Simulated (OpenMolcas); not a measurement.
**C2H3Cl2Si: excited-state calculation (part 1 of 4)**

- system: C2H3Cl2Si, multiplicity 2, SMILES [CH]=C[SiH](Cl)Cl
- method: MC-PDFT (ftLSDA)/ANO-L-VDZP (OpenMolcas 26.06)

The geometry comes from this level: PBE0-D4/def2-TZVP.

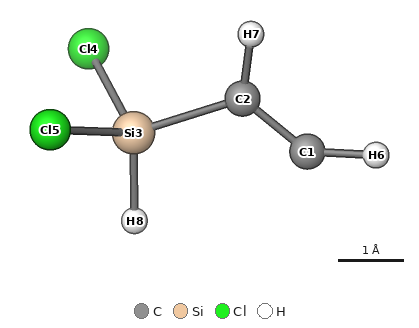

Figure 1. The structure (ball-and-stick view, seen at a tilt; atoms are numbered from 1 in the order of the input). Bond lengths as drawn: Cl–Si 2.05 Å, C–C 1.30 Å, C–H 1.08 to 1.10 Å, C–Si 1.85 Å and H–Si 1.47 Å.

**Input file**
```
* C2H3Cl2Si MC-PDFT
&gateway
coord
geom.xyz
basis
ANO-L-VDZP
group
NoSym
ricd
&seward
&rasscf
fileorb
$CurrDir/step2.RasOrb
spin
2
nactel
5 0 0
inactive
29
ras2
5
ciroot
6 6 1
orblisting
Nothing
orbappear
Compact
&mcpdft
ksdft
FT:LSDA
```

**File geom.xyz**
```
8

C     -0.467200     1.549800     0.659300
C     -0.193600     0.279100     0.737900
Si     0.301600    -0.635800    -0.791100
Cl    -1.013100    -2.166600    -1.130900
Cl     2.164100    -1.443500    -0.534600
H     -0.772500     2.376400     1.285600
H     -0.249600    -0.262100     1.689000
H      0.322500     0.245600    -1.971100
```

Hardware: 1 thread of Intel Xeon (Granite Rapids), 64 GiB of memory available, shared host.

Launched with:
```bash
export MOLCAS_MEM=1860
pymolcas step7.inp > step7.log
```

**Log**
```
--- Start Module: gateway ---

                                              &GATEWAY

                       available to each process: 1.9 GB of memory, 1 thread

++    Symmetry information:
      ---------------------

                    Character Table for C1

                             E
                    a        1  x, y, xy, Rz, z, xz, Ry, yz, Rx, I
--

++    Basis set information:
      ----------------------

      Basis set label: C.ANO-L...3S2P1D.

      Electronic valence basis set:
      ------------------
      Associated Effective Charge   6.000000 au
      Associated Actual Charge      6.000000 au
      Nuclear Model: Point charge

      Shell  nPrim  nBasis  Cartesian Spherical Contaminant
         s      14       3        X
         p       9       2        X
         d       4       1                 X

      Basis set label: SI.ANO-L...4S3P1D.

      Electronic valence basis set:
      ------------------
      Associated Effective Charge  14.000000 au
      Associated Actual Charge     14.000000 au
      Nuclear Model: Point charge

      Shell  nPrim  nBasis  Cartesian Spherical Contaminant
         s      17       4        X
         p      12       3        X
         d       5       1                 X

      Basis set label: CL.ANO-L...4S3P1D.

      Electronic valence basis set:
      ------------------
      Associated Effective Charge  17.000000 au
      Associated Actual Charge     17.000000 au
      Nuclear Model: Point charge

      Shell  nPrim  nBasis  Cartesian Spherical Contaminant
         s      17       4        X
         p      12       3        X
         d       5       1                 X

      Basis set label: H.ANO-L...2S1P.

      Electronic valence basis set:
      ------------------
      Associated Effective Charge   1.000000 au
      Associated Actual Charge      1.000000 au
      Nuclear Model: Point charge

      Shell  nPrim  nBasis  Cartesian Spherical Contaminant
         s       8       2        X
         p       4       1        X
--

++    Molecular structure info:
      -------------------------

                    ************************************************
                    **** Cartesian Coordinates / bohr, angstrom ****
                    ************************************************

     Center  Label                x              y              z                     x              y              z
        1      C1              -0.882880       2.928698       1.245896             -0.467200       1.549800       0.659300
        2      C2              -0.365851       0.527423       1.394429             -0.193600       0.279100       0.737900
        3      SI3              0.569941      -1.201488      -1.494962              0.301600      -0.635800      -0.791100
        4      CL4             -1.914482      -4.094281      -2.137091             -1.013100      -2.166600      -1.130900
        5      CL5              4.089556      -2.727820      -1.010248              2.164100      -1.443500      -0.534600
        6      H6              -1.459813       4.490745       2.429432             -0.772500       2.376400       1.285600
        7      H7              -0.471676      -0.495297       3.191747             -0.249600      -0.262100       1.689000
        8      H8               0.609437       0.464117      -3.724839              0.322500       0.245600      -1.971100

                    ***************************************
                    *    InterNuclear Distances / bohr    *
                    ***************************************

               1 C1            2 C2            3 SI3           4 CL4           5 CL5           6 H6
    1 C1       0.000000
    2 C2       2.460793        0.000000
    3 SI3      5.165407        3.494770        0.000000
    4 CL4      7.863271        6.019139        3.866903        0.000000
    5 CL5      7.862029        6.019113        3.866824        6.259829        0.000000
    6 H6       2.042939        4.239801        7.205712        9.734605        9.733169        0.000000
    7 H7       3.959693        2.070630        4.852723        6.590212        6.591339        5.139860
    8 H8       5.745379        5.211727        2.783550        5.447026        5.446898        7.640064

               7 H7            8 H8
    7 H7       0.000000
    8 H8       7.066007        0.000000

                    *******************************************
                    *    InterNuclear Distances / angstrom    *
                    *******************************************

               1 C1            2 C2            3 SI3           4 CL4           5 CL5           6 H6
    1 C1       0.000000
    2 C2       1.302196        0.000000
    3 SI3      2.733416        1.849353        0.000000
    4 CL4      4.161064        3.185191        2.046277        0.000000
    5 CL5      4.160406        3.185178        2.046235        3.312559        0.000000
    6 H6       1.081077        2.243606        3.813099        5.151331        5.150571        0.000000
    7 H7       2.095379        1.095730        2.567950        3.487390        3.487987        2.719897
    8 H8       3.040324        2.757927        1.472991        2.882442        2.882374        4.042948

               7 H7            8 H8
    7 H7       0.000000
    8 H8       3.739170        0.000000

                    **************************************
                    *    Valence Bond Angles / degree    *
                    **************************************
                          Atom centers                 Phi
                      2 C2       1 C1       6 H6       140.40
                      1 C1       2 C2       7 H7       121.58

           ***************************************************************
           *              Valence Dihedral Angles / degree               *
           ***************************************************************
                    Atom centers                       Phi1     Phi2     Theta
           6 H6       1 C1       2 C2       7 H7        140.40   121.58     0.00
--

            Nuclear Potential Energy            320.20807021 au

--- Stop Module: gateway /rc=_RC_ALL_IS_WELL_ ---

--- Start Module: seward ---

                                              &SEWARD

                       available to each process: 1.9 GB of memory, 1 thread

               SEWARD will generate:
                  Multipole Moment integrals up to order  2
                  Kinetic Energy integrals
                  Nuclear Attraction integrals (point charge)
                  One-Electron Hamiltonian integrals
                  Velocity integrals
                  Orbital angular momentum around (  0.6058  -1.8106  -0.9468 )
                  Velocity quadrupole around (  0.6058  -1.8106  -0.9468 )
                  RI decomposed two-electron repulsion integrals stored Cholesky style
                   - acCD auxiliary basis
                   - CD Threshold:   1.00E-04

                   Integrals are discarded if absolute value <: 1.00E-14
                   Integral cutoff threshold is set to       <: 1.00E-16

            Nuclear Potential Energy            320.20807021 au

      Basis set specifications :
      Symmetry species         a
      Basis functions           97

--- Stop Module: seward /rc=_RC_ALL_IS_WELL_ ---
--- Module seward spent 1 second ---

--- Start Module: rasscf ---

                                              &RASSCF

                       available to each process: 1.9 GB of memory, 1 thread

      Header of the ONEINT file:
      --------------------------

      OrdInt status: non-squared

      Cartesian coordinates in angstrom:
      -----------------------------------------------------
      No.  Label        X            Y            Z
      -----------------------------------------------------
       1   C1        -0.46720000   1.54980000   0.65930000
       2   C2        -0.19360000   0.27910000   0.73790000
       3   SI3        0.30160000  -0.63580000  -0.79110000
       4   CL4       -1.01310000  -2.16660000  -1.13090000
       5   CL5        2.16410000  -1.44350000  -0.53460000
       6   H6        -0.77250000   2.37640000   1.28560000
       7   H7        -0.24960000  -0.26210000   1.68900000
       8   H8         0.32250000   0.24560000  -1.97110000
      -----------------------------------------------------
      Nuclear repulsion energy =  320.20807021

++    Wave function specifications:
      -----------------------------

      Number of closed shell electrons          58
      Number of electrons in active shells       5
      Max number of holes in RAS1 space          0
      Max nr of electrons in RAS3 space          0
      Number of inactive orbitals               29
      Number of active orbitals                  5
      Number of secondary orbitals              63
      Spin quantum number                      0.5
      State symmetry                             1
--

++    Orbital specifications:
      -----------------------

      Symmetry species                           1
                                                 a
      Frozen orbitals                            0
      Inactive orbitals                         29
      Active orbitals                            5
      RAS1 orbitals                              0
      RAS2 orbitals                              5
      RAS3 orbitals                              0
      Secondary orbitals                        63
      Deleted orbitals                           0
      Number of basis functions                 97
--

++    CI expansion specifications:
      ----------------------------

      Number of CSFs                            75
      Number of determinants                   100
      Number of root(s) required                 6
      Root chosen for geometry opt.              6
      CI roots used                              1     2     3     4     5     6
      weights                                0.167 0.167 0.167 0.167 0.167 0.167
      highest root included in the CI            6
      max. size of the explicit Hamiltonian     75
--

++    Optimization specifications:
      ----------------------------

      RASSCF algorithm: LK RI/DF
      Maximum number of macro iterations       200
      Maximum number of SX iterations          100
      Threshold for RASSCF energy            1.000E-08
      Threshold for max MO rotation          1.000E-01
      Threshold for max BLB element          1.000E-04
      Level shift parameter                  5.000E-01
      Make Quasi-Newton update
--

      The MO-coefficients are taken from the file:
      step2.RasOrb
      Title: RASSCF average (pseudo-natural) orbitals

      Total molecular charge    0.00

      ************************************************************************************************************************
      *                                            Wave function control section                                             *
      ************************************************************************************************************************

                                         RASSCF iterations: Energy and convergence statistics
                                         ----------------------------------------------------

          iter iter root      energy       change     param      element    value   shift minimum  type update hh:mm:ss
 Nr of preliminary CI iterations:   1
      Total energies have been shifted. Add                -1000.00 au
        1   1    3    0  -285.35140584    0.00E+00  -2.33E-05   26  45 1 -5.14E-06   0.44   0.00    SX    NO    0:00:00
        2   1    3    0  -285.35140584   -1.31E-09   1.95E-05   26  45 1 -2.70E-06   0.44   0.00    SX    NO    0:00:00
        3   1    3    0  -285.35140584   -6.03E-10   1.67E-05   28  39 1 -1.67E-06   0.44   0.00    SX    NO    0:00:00
        4   1    3    0  -285.35140584   -3.18E-10   1.45E-05   34  38 1 -1.35E-06   0.44   0.00    SX    NO    0:00:00
      Convergence after  4 iterations
        5   1    3    0  -285.35140584   -1.99E-10   1.45E-05   34  38 1 -1.18E-06   0.44   0.00    SX    NO    0:00:00

      ************************************************************************************************************************
                                                      Wave function printout:
                       occupation of active orbitals, and spin coupling of open shells (u,d: Spin up or down)
      ************************************************************************************************************************

      Note: transformation to natural orbitals
      has been made, which may change the order of the CSFs.

      printout of CI-coefficients larger than  0.05 for root  1
      energy=   -1285.523183
      conf/sym  11111     Coeff  Weight
             1  22u00  -0.95880 0.91929
             3  u2200   0.12308 0.01515
             5  2200u   0.06573 0.00432
             6  2udu0  -0.12946 0.01676
            12  ud2u0   0.05971 0.00357
            20  uu2d0   0.05061 0.00256
            30  20u20  -0.18301 0.03349

      printout of CI-coefficients larger than  0.05 for root  2
      energy=   -1285.390218
      conf/sym  11111     Coeff  Weight
             2  2u200  -0.89453 0.80018
             4  220u0  -0.38379 0.14730
             8  u2du0   0.05011 0.00251
            10  202u0   0.15592 0.02431
            22  2u020   0.13397 0.01795

      printout of CI-coefficients larger than  0.05 for root  3
      energy=   -1285.344522
      conf/sym  11111     Coeff  Weight
             2  2u200   0.40405 0.16326
             4  220u0  -0.89069 0.79333
             8  u2du0  -0.05212 0.00272
            14  022u0   0.07733 0.00598
            22  2u020   0.12281 0.01508
            34  udu20  -0.08301 0.00689
            42  uud20   0.09766 0.00954

      printout of CI-coefficients larger than  0.05 for root  4
      energy=   -1285.319408
      conf/sym  11111     Coeff  Weight
             1  22u00   0.12941 0.01675
             3  u2200   0.17098 0.02923
             5  2200u   0.09223 0.00851
             6  2udu0  -0.85557 0.73201
            12  ud2u0   0.08544 0.00730
            16  2uud0  -0.43401 0.18837
            20  uu2d0  -0.10846 0.01176

      printout of CI-coefficients larger than  0.05 for root  5
      energy=   -1285.271572
      conf/sym  11111     Coeff  Weight
             1  22u00  -0.10085 0.01017
             3  u2200  -0.54677 0.29896
             5  2200u  -0.74401 0.55355
             6  2udu0  -0.12724 0.01619
             9  u2d0u  -0.09321 0.00869
            12  ud2u0   0.11588 0.01343
            15  0220u   0.07377 0.00544
            16  2uud0  -0.17885 0.03199
            20  uu2d0   0.08302 0.00689
            23  2u0du   0.15114 0.02284
            35  ududu  -0.07324 0.00536
            43  uuddu   0.05203 0.00271
            54  2002u   0.11839 0.01402

      printout of CI-coefficients larger than  0.05 for root  6
      energy=   -1285.259533
      conf/sym  11111     Coeff  Weight
             1  22u00  -0.07150 0.00511
             3  u2200  -0.68329 0.46689
             5  2200u   0.56850 0.32319
             6  2udu0   0.09741 0.00949
            12  ud2u0   0.11620 0.01350
            16  2uud0  -0.35605 0.12677
            19  u2u0d  -0.05032 0.00253
            20  uu2d0   0.11556 0.01335
            23  2u0du  -0.10966 0.01203
            26  u2020   0.08616 0.00742
            35  ududu   0.06271 0.00393
            43  uuddu  -0.05882 0.00346
            54  2002u  -0.06686 0.00447

      Natural orbitals and occupation numbers for root  1
      sym 1:   1.995137   1.912657   1.003253   0.087673   0.001280

      Natural orbitals and occupation numbers for root  2
      sym 1:   1.995689   1.132362   1.656396   0.212471   0.003082

      Natural orbitals and occupation numbers for root  3
      sym 1:   1.968176   1.810466   0.360966   0.858489   0.001903

      Natural orbitals and occupation numbers for root  4
      sym 1:   1.959886   1.056750   1.027394   0.943391   0.012580

      Natural orbitals and occupation numbers for root  5
      sym 1:   1.662367   1.861294   0.786848   0.141226   0.548265

      Natural orbitals and occupation numbers for root  6
      sym 1:   1.514760   1.811187   1.115346   0.202682   0.356025

      ************************************************************************************************************************
      *                                                    Final results                                                     *
      ************************************************************************************************************************

++    Final optimization conditions:
      ------------------------------

      Average CI energy                           -1285.35140584
      RASSCF energy for state  6                  -1285.25953251
      Super-CI energy                                -0.00000000
      RASSCF energy change                           -0.00000000
      Max change in MO coefficients              -3.448E-05
      Max non-diagonal density matrix element     1.448E-05
      Maximum BLB matrix element                 -1.185E-06
      (orbital pair  34,  38 in symmetry   1)
      Norm of electronic gradient            7.690E-02
--

      Final state energy(ies):
      ------------------------

::    RASSCF root number  1 Total energy:  -1285.52318252
::    RASSCF root number  2 Total energy:  -1285.39021831
::    RASSCF root number  3 Total energy:  -1285.34452229
::    RASSCF root number  4 Total energy:  -1285.31940767
::    RASSCF root number  5 Total energy:  -1285.27157173
::    RASSCF root number  6 Total energy:  -1285.25953251
      Von Neumann Entropy (Root   1) =  0.76896

      Mulliken population analysis for root number:  1
      -----------------------------------------------
```

Time and hardware: the OpenMolcas run behind this (8 atoms in its input) took 8.7 s of wall time on one thread of Intel Xeon 6975P-C (Granite Rapids). The machine was shared with other jobs.
